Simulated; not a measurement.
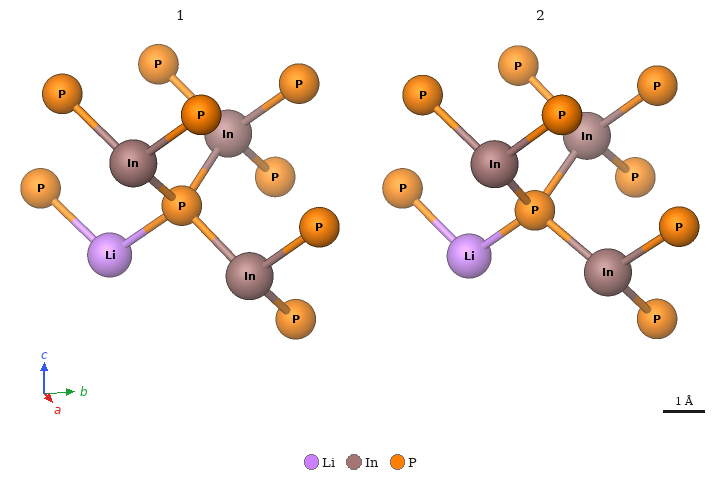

Two geometries of a defect cell of composition Li2In30P32, drawn at one scale. One is the start of a relaxation, the other its converged end. A ball-and-stick model of the atoms within 4.2 Å of the atom that moves most (axes of the cell of the calculation (origin shifted)), seen slightly off an axis.

All numbers below come from DFT, PBEsol, PAW, plane waves. Set-up: plane-wave cutoff 420 eV; k-point mesh 1 × 1 × 1; mesh shifted by (0.25, 0.25, 0.25); collinear spin; atoms relaxed in a fixed cell; force threshold 0.03 eV/Å; at most 80 steps.

**Which one is relaxed?**

Structure 2 is the relaxed one. The largest move is that of a P atom, 0.23 Å along [−2 −3 −3]. By element the largest moves are P 0.23 Å, In 0.11 Å, Li 0.05 Å. The lattice vectors keep their values. Among the contacts that change: Li–P 2.581 → 2.400 Å, In–P 2.505 → 2.572 Å, In–P 2.591 → 2.546 Å, Li–P 2.501 → 2.461 Å. Bond angles that change, for instance: In–P–In 111.4° → 104.6°, P–In–P 109.1° → 115.7°, Li–P–In 107.5° → 114.0°. After 3 geometry steps the energy has fallen by 0.731 eV per cell of the calculation. The largest force component goes from 0.62 to 0.0079 eV/Å. The program noted that the starting moments weren't kept.

Time and hardware: the PBEsol relaxation behind this (64 atoms in its input) took 5.3 s of wall time on one NVIDIA GB200 GPU, with 8 threads of Arm Neoverse V2. The command was `dft run in.yaml --threads 8 --pin off --max-ram 118750MiB --runs-dir r --events-out ev --progress --plain --backend cuda --devices 0, --max-vram 170GiB`. The host was shared with other jobs. The program was a development build.
